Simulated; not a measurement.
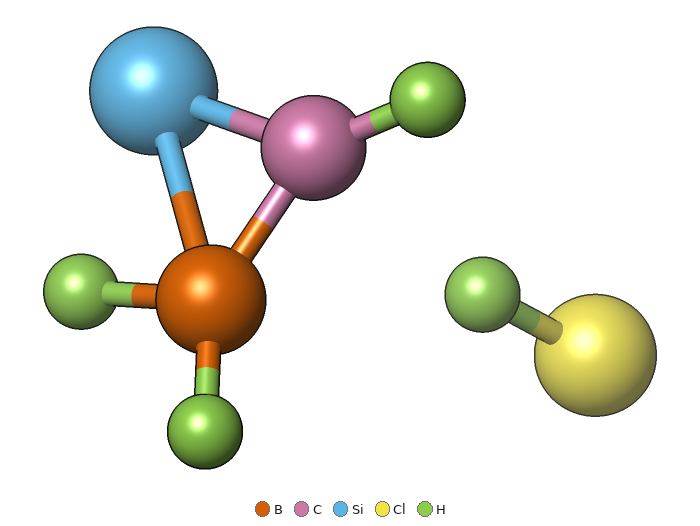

The computed structure is the end point of a PBE0-D4/def2-TZVP optimisation. No frequency run is at hand to confirm it as a minimum. Method: RKS r2SCAN-D4/def2-TZVPP.

Q: Estimate the dispersion correction.

A: −4.1 kJ/mol.

Run time: the r2SCAN-D4/def2-TZVPP run behind this (8 atoms in its input) took 5.5 s of wall time on 2 threads of Arm Neoverse V1. The host was shared, and the program was a development build.
